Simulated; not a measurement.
# H₃ISn with the probe H: a probe moved round a molecule

Aim: map the energy of H₃ISn (SMILES [SnH3][I]) with the probe H over two coordinates, and find its wells, ridges and stiffness.

Method: UKS PBE-D4/def2-SVP; program: unnamed code.

### 1 The system as given

5 atoms, charge 0, spin multiplicity 1.

Atoms are counted from 1 here; the program's logs count them from 0.

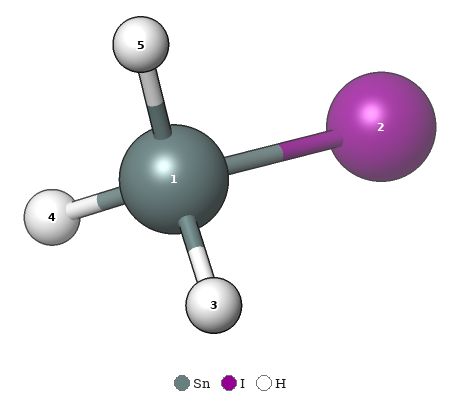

The starting geometry (tin teal, iodine purple, hydrogen white); atoms are numbered from 1 in the order of the file.

Geometry (Å):

```
Sn   -0.1837    0.0865   -0.1130
I     1.9925   -1.0503    1.0648
H    -1.4266    0.1498    1.0793
H    -0.6213   -0.9206   -1.4417
H     0.2889    1.6611   -0.6308
```

This geometry comes from a loose relaxation at PBE in a small basis, which is not shown.

### 2 The minimum at this level

File input.yaml:

```yaml
crystal:
  periodic: [false, false, false]
  atoms:
    - { symbol: Sn, position_ang: [-0.18365, 0.086501, -0.113039] }
    - { symbol: I, position_ang: [1.992518, -1.05032, 1.064767] }
    - { symbol: H, position_ang: [-1.426579, 0.149758, 1.079318] }
    - { symbol: H, position_ang: [-0.621262, -0.920553, -1.441663] }
    - { symbol: H, position_ang: [0.288872, 1.661113, -0.630783] }
basis:
  gaussian: { orbitals: def2-SVP }
hamiltonian:
  xc: pbe
  dispersion: d4
output:
  forces: true
relax:
  f_tol: 0.003
  max_steps: 120
```

Run with:

```bash
$ dft run input.yaml --threads 1 --pin off --max-ram 2560MiB --backend cpu --events-out ev --progress --plain --runs-dir out
```

What it wrote:

```text
Warning: RAYON_NUM_THREADS=1 ignored (pool sized by the plan → 1); use --threads N
The last accepted step is kept in <dir> (removed where the run ends without a failure and the disk answers)
Engine: dft, aarch64-unknown-linux-gnu
Functional definition: PBE
  parameter kappa = 0.804
  parameter beta = 0.06672455060314922
  exchange = pbe_x(kappa = kappa, mu = beta*pi^2/3)
  correlation = pbe_c(beta = beta)
781 factors; their error is unknown
mean field evaluation 1: about -13980.2106 eV, gradient 1.3e1 eV
mean field evaluation 2: about -13980.4838 eV, gradient 1.1e1 eV
mean field evaluation 4: about -13980.8098 eV, gradient 8.8e-1 eV
mean field evaluation 8: about -13980.8084 eV, gradient 5.2e-2 eV
mean field -13980.80845015 eV, -513.7852340107 hartree, gradient 2.7e-5 eV, S^2 0.000000; 0 other end points of the search recorded, 0 dependent functions left out
the calculation of the forces begins
reference -13980.80848628 eV, -513.7852353385 hartree; 25, 25 occupied and 42, 42 virtual orbitals, 781 factors
relax step   1: F+E_penalty+E_count = -13980.90599127 eV  Δ(F+E_penalty+E_count) = +0.000e0 eV  max|allowed force component| = 2.940e-3 eV/Å  Δτ_max = 0.0000 Å  (21 SCF iters, accepted)
Total energy: -13980.90602740 eV, -513.7888199084 hartree
Atom 0 at    -0.183650     0.086501    -0.113039 Å, force     0.000454    -0.000782    -0.000735 eV/Å
Atom 1 at     1.992518    -1.050320     1.064767 Å, force     0.001806    -0.001067     0.001090 eV/Å
Atom 2 at    -1.426579     0.149758     1.079318 Å, force    -0.002451     0.000409     0.002769 eV/Å
Atom 3 at    -0.621262    -0.920553    -1.441663 Å, force    -0.000434    -0.001499    -0.002202 eV/Å
Atom 4 at     0.288872     1.661113    -0.630783 Å, force     0.000626     0.002940    -0.000923 eV/Å
Dipole moment:    -0.337379     0.176312    -0.182560 e Å
```

Wall time 1.6 s (1 thread of Arm Neoverse V1, shared host); peak memory 0.1 GiB.

### 3 The part H radical alone

File input.yaml:

```yaml
crystal:
  periodic: [false, false, false]
  atoms:
    - { symbol: H, position_ang: [0.0, 0.0, 0.0] }
magnetization:
  spin_polarized: true
  initial_magnetization: 1
basis:
  gaussian: { orbitals: def2-SVP }
hamiltonian:
  xc: pbe
```

Run with:

```bash
$ dft run input.yaml --threads 1 --pin off --max-ram 2560MiB --backend cpu --events-out ev --progress --plain --runs-dir out
```

What it wrote, shortened:

```text
Warning: RAYON_NUM_THREADS=1 ignored (pool sized by the plan → 1); use --threads N
[... 6 set-up lines as earlier in the session ...]
46 factors; their error is unknown
mean field evaluation 1: about -13.5666 eV, gradient 4.0e-1 eV
mean field evaluation 2: about -13.5686 eV, gradient 4.7e-2 eV
mean field evaluation 4: about -13.5684 eV, gradient 7.8e-5 eV
mean field -13.56837465 eV, -0.4986285714 hartree, gradient 7.3e-5 eV, S^2 0.750000; 0 other end points of the search recorded, 0 dependent functions left out
reference -13.56839860 eV, -0.4986294516 hartree; 1, 0 occupied and 4, 5 virtual orbitals, 46 factors
Total energy: -13.56839860 eV, -0.4986294516 hartree
```

Run time: 0.07 s. Hardware: 1 thread of Arm Neoverse V1, shared host; peak memory 0.057 GiB.

### 4 Plan of the scan

The probe is moved over the molecule's main plane (x and y are the axes of that plane, centred on the molecule).

- x of the probe's H atom: 15 values from −5.11 to 5.11 Å
- y of the probe's H atom: 13 values from −4.38 to 4.38 Å

Nothing else is relaxed (molecule and probe rigid). Energies count from molecule and probe far apart, each relaxed in its own basis (no counterpoise correction). Points are written as (first, second).

The probe H moves over a plane: the molecule's main plane. The molecule is turned into the frame of its main axes, as the inputs below show.

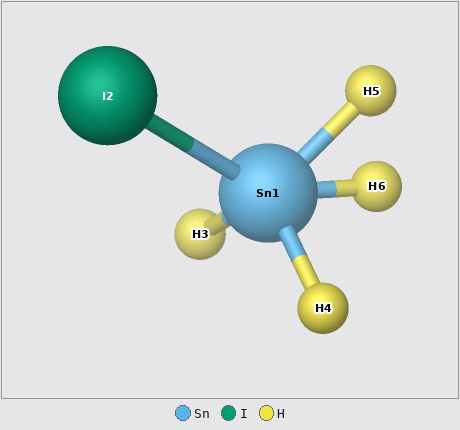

The geometry at (1.46 Å, 0.73 Å).

Of the runs on the grid, 2 are shown in the steps below; the others differ only in the two coordinates.

### 5 The run at (1.46 Å, 0.73 Å)

File input.yaml:

```yaml
crystal:
  periodic: [false, false, false]
  atoms:
    - { symbol: Sn, position_ang: [0.242299, 6.3e-05, -7.4e-05] }
    - { symbol: I, position_ang: [-2.480805, -0.000347, 0.000113] }
    - { symbol: H, position_ang: [0.746333, -1.008932, -1.303326] }
    - { symbol: H, position_ang: [0.746459, -0.624256, 1.525361] }
    - { symbol: H, position_ang: [0.745715, 1.633473, -0.222074] }
    - { symbol: H, position_ang: [1.46, 0.73, 0.0] }
magnetization:
  spin_polarized: true
  initial_magnetization: 1
basis:
  gaussian: { orbitals: def2-SVP }
hamiltonian:
  xc: pbe
  dispersion: d4
output:
  forces: true
```

Run with:

```bash
$ dft run input.yaml --threads 1 --pin off --max-ram 2560MiB --backend cpu --events-out ev --progress --plain --runs-dir out
```

What it wrote, shortened:

```text
Warning: RAYON_NUM_THREADS=1 ignored (pool sized by the plan → 1); use --threads N
[...]
[... 1 set-up line as earlier in the session ...]
[...]
839 factors; their error is unknown
[...]
mean field -13992.09828278 eV, -514.2001277074 hartree, gradient 7.7e-5 eV, S^2 0.752937; 0 other end points of the search recorded, 0 dependent functions left out
[...]
reference -13992.09831964 eV, -514.2001290620 hartree; 26, 25 occupied and 46, 47 virtual orbitals, 839 factors
Total energy: -13992.21490297 eV, -514.2044134201 hartree
Atom 0 at     0.242299     0.000063    -0.000074 Å, force    -6.549283    -5.838182     0.186323 eV/Å
Atom 1 at    -2.480805    -0.000347     0.000113 Å, force    -0.807738     0.088322    -0.004027 eV/Å
Atom 2 at     0.746333    -1.008932    -1.303326 Å, force    -0.215380     0.054436    -0.128065 eV/Å
Atom 3 at     0.746459    -0.624256     1.525361 Å, force    -0.330557    -0.030771     0.225740 eV/Å
Atom 4 at     0.745715     1.633473    -0.222074 Å, force    -0.750209     1.721044    -0.313860 eV/Å
Atom 5 at     1.460000     0.730000     0.000000 Å, force     8.653169     4.005151     0.033889 eV/Å
Dipole moment:     0.489405     0.089001    -0.015106 e Å
```

It took 3 s on 1 thread of Arm Neoverse V1, shared host; peak memory 0.12 GiB.

On the map this point reads 218 kJ/mol.

### 6 Point (1.46 Å, 2.19 Å)

input.yaml: that of step 5 with these lines changed.

```diff
@@ -8,3 +8,3 @@
     - { symbol: H, position_ang: [0.745715, 1.633473, -0.222074] }
-    - { symbol: H, position_ang: [1.46, 0.73, 0.0] }
+    - { symbol: H, position_ang: [1.46, 2.19, 0.0] }
 magnetization:
```

Run with:

```bash
$ dft run input.yaml --threads 1 --pin off --max-ram 2560MiB --backend cpu --events-out ev --progress --plain --runs-dir out
```

What it wrote, shortened:

```text
Warning: RAYON_NUM_THREADS=1 ignored (pool sized by the plan → 1); use --threads N
[...]
[... 1 set-up line as earlier in the session ...]
[...]
839 factors; their error is unknown
[...]
mean field -13994.67098863 eV, -514.2946729036 hartree, gradient 1.4e-5 eV, S^2 0.753353; 0 other end points of the search recorded, 0 dependent functions left out
[...]
reference -13994.67102731 eV, -514.2946743248 hartree; 26, 25 occupied and 46, 47 virtual orbitals, 839 factors
Total energy: -13994.79294896 eV, -514.2991548630 hartree
Atom 0 at     0.242299     0.000063    -0.000074 Å, force    -1.244138    -2.218754     0.101994 eV/Å
Atom 1 at    -2.480805    -0.000347     0.000113 Å, force    -0.386210    -0.114651     0.029363 eV/Å
Atom 2 at     0.746333    -1.008932    -1.303326 Å, force     0.194161    -0.228194    -0.140663 eV/Å
Atom 3 at     0.746459    -0.624256     1.525361 Å, force     0.165968    -0.048663     0.140777 eV/Å
Atom 4 at     0.745715     1.633473    -0.222074 Å, force     1.353392     2.270860     0.084592 eV/Å
Atom 5 at     1.460000     2.190000     0.000000 Å, force    -0.083173     0.339402    -0.216063 eV/Å
Dipole moment:     0.484959     0.059014    -0.002084 e Å
```

It took 2.9 s on 1 thread of Arm Neoverse V1, shared host; peak memory 0.12 GiB.

That is −31 kJ/mol from the zero.

### 7 All points together

174 points were computed, and 21 have no value (skipped by design, atoms too close, or no result). Energies in kJ/mol, from molecule and probe far apart, each relaxed in its own basis (no counterpoise correction):

```
y of the probe's H atom (Å) ↓, x of the probe's H atom (Å) →  −5.11  −4.38  −3.65  −2.92  −2.19  −1.46  −0.73  0.00  0.73  1.46  2.19  2.92  3.65  4.38  5.11
                                                        4.38      0     −1     −1     −1     −1     −1     −1    −1    −1    −1    −1    −1     0     0     0
                                                        3.65     −1     −1     −1     −2     −2     −2     −2    −1    −1    −1    −1    −1    −1     0     0
                                                        2.92     −1     −2     −1     −1     −1     −1      2     0   −14    −8    −1    −1    −1    −1     0
                                                        2.19     −2     −1      2     11     12     10     23    24   103   −31    −1     0    −1    −1     0
                                                        1.46     −2     −1     11    121    122    106     88   254     –    66     4     1    −2    −1    −1
                                                        0.73     −1     −7    155      –      –      –      –     –     –   218     8    −1    −3    −2    −1
                                                        0.00     −1     −8      –      –      –      –      –     –     –     –    12    −3    −3    −2    −1
                                                       −0.73     −1     −7    156      –      –      –      –     –     –   215    10    −2    −3    −2    −1
                                                       −1.46     −2     −1     11    122    124     81     47   169   185    56     8    −1    −2    −1    −1
                                                       −2.19     −2     −1      3     13     13      3      4    17    24    13     3    −1    −2    −1     0
                                                       −2.92     −1     −2     −1     −1     −1     −2     −2     1     2     1    −1    −2    −1    −1     0
                                                       −3.65     −1     −1     −1     −2     −2     −2     −2    −2    −2    −2    −1    −1    −1     0     0
                                                       −4.38      0     −1     −1     −1     −1     −1     −1    −1    −1    −1    −1    −1     0     0     0
```

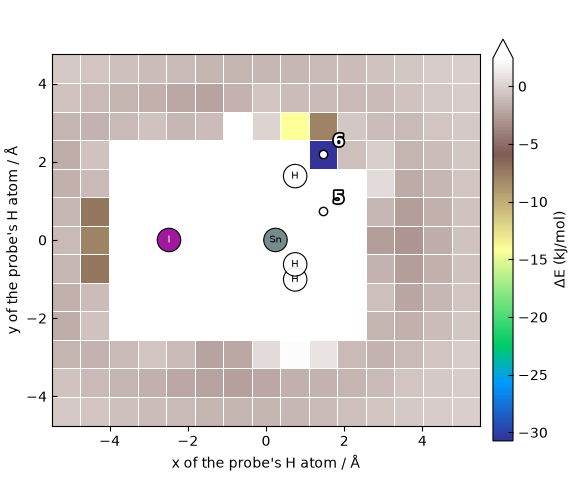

The map; numbers mark the steps of this session that print a point's run. The picture shows one coloured cell a grid point, labelled circles for the molecule's atoms, projected on the plane, one colour for all values above the top of the scale, blanks where no value was computed.

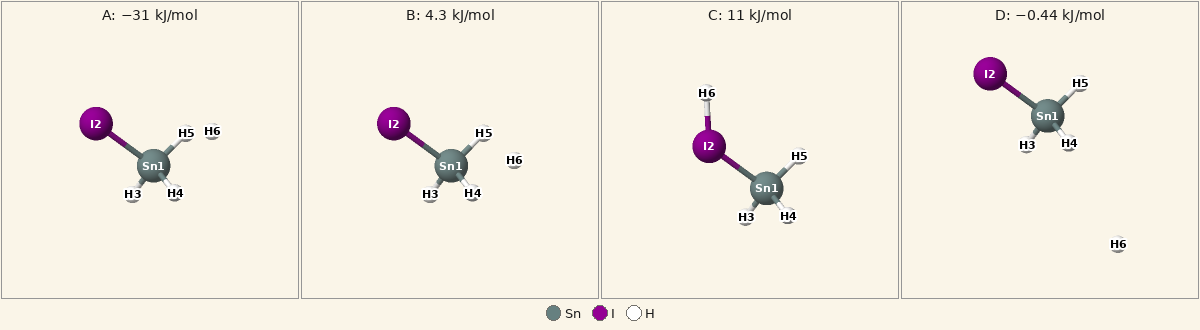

Structures on the grid, at one scale: A at (1.46 Å, 2.19 Å); B at (2.19 Å, 1.46 Å); C at (−3.65 Å, 1.46 Å); D at (5.11 Å, −2.19 Å).

The largest force on an atom (eV/Å) at each point:

| y of the probe's H atom (Å) ↓, x of the probe's H atom (Å) → | −5.11 | −4.38 | −3.65 | −2.92 | −2.19 | −1.46 | −0.73 | 0.00 | 0.73 | 1.46 | 2.19 | 2.92 | 3.65 | 4.38 | 5.11 |
| --- | --- | --- | --- | --- | --- | --- | --- | --- | --- | --- | --- | --- | --- | --- | --- |
| 4.38 | 0.0 | 0.0 | 0.0 | 0.0 | 0.0 | 0.0 | 0.0 | 0.0 | 0.0 | 0.0 | 0.0 | 0.0 | 0.0 | 0.0 | 0.0 |
| 3.65 | 0.0 | 0.0 | 0.0 | 0.0 | 0.0 | 0.0 | 0.0 | 0.1 | 0.1 | 0.1 | 0.0 | 0.0 | 0.0 | 0.0 | 0.0 |
| 2.92 | 0.0 | 0.0 | 0.0 | 0.1 | 0.1 | 0.1 | 0.2 | 0.7 | 1.7 | 1.0 | 0.2 | 0.0 | 0.0 | 0.0 | 0.0 |
| 2.19 | 0.0 | 0.0 | 0.2 | 0.5 | 0.6 | 0.4 | 0.6 | 3.0 | 12.5 | 2.6 | 0.6 | 0.0 | 0.0 | 0.0 | 0.0 |
| 1.46 | 0.0 | 0.3 | 1.1 | 3.9 | 6.2 | 3.8 | 2.2 | 8.6 | – | 4.3 | 0.6 | 0.1 | 0.0 | 0.0 | 0.0 |
| 0.73 | 0.1 | 1.1 | 10.3 | – | – | – | – | – | – | 9.5 | 0.6 | 0.1 | 0.0 | 0.0 | 0.0 |
| 0.00 | 0.1 | 1.3 | – | – | – | – | – | – | – | – | 0.7 | 0.1 | 0.0 | 0.0 | 0.0 |
| −0.73 | 0.1 | 1.1 | 10.3 | – | – | – | – | – | – | 9.4 | 0.5 | 0.1 | 0.0 | 0.0 | 0.0 |
| −1.46 | 0.0 | 0.3 | 1.0 | 3.8 | 6.2 | 3.6 | 1.9 | 6.9 | 6.0 | 1.7 | 0.2 | 0.1 | 0.0 | 0.0 | 0.0 |
| −2.19 | 0.0 | 0.0 | 0.2 | 0.6 | 0.7 | 0.3 | 0.3 | 0.5 | 0.7 | 0.4 | 0.1 | 0.0 | 0.0 | 0.0 | 0.0 |
| −2.92 | 0.0 | 0.0 | 0.0 | 0.1 | 0.1 | 0.1 | 0.0 | 0.1 | 0.1 | 0.1 | 0.0 | 0.0 | 0.0 | 0.0 | 0.0 |
| −3.65 | 0.0 | 0.0 | 0.0 | 0.0 | 0.0 | 0.0 | 0.0 | 0.0 | 0.0 | 0.0 | 0.0 | 0.0 | 0.0 | 0.0 | 0.0 |
| −4.38 | 0.0 | 0.0 | 0.0 | 0.0 | 0.0 | 0.0 | 0.0 | 0.0 | 0.0 | 0.0 | 0.0 | 0.0 | 0.0 | 0.0 | 0.0 |

### 8 Results

```
                                            quantity                                                                         value
                                        lowest point                          (1.46 Å, 2.19 Å) [nearest 1 H at 0.93 Å], −31 kJ/mol
highest computed point (blank points may lie higher)                                 (0.00 Å, 1.46 Å), 285 kJ/mol above the lowest
                     largest force on an atom (eV/Å)  0.0 at (5.11 Å, 3.65 Å) to 12.5 at (0.73 Å, 2.19 Å); 2.6 at the lowest point
                             time for the whole task                                               12 min on 1 thread, shared host
```

**Reading.** The lowest computed point is at (1.46 Å, 2.19 Å) [nearest 1 H at 0.93 Å], −31 kJ/mol from molecule and probe far apart, each relaxed in its own basis (no counterpoise correction). The grid is coarse, so the true minimum lies between grid points and may sit elsewhere than the lowest one. The highest computed point, (0.00 Å, 1.46 Å) [nearest 1 H at 0.80 Å], lies 285 kJ/mol above the lowest. Between some neighbouring points the energy changes steeply; a change of electronic state there was not ruled out. Without a counterpoise correction the wells come out somewhat too deep.
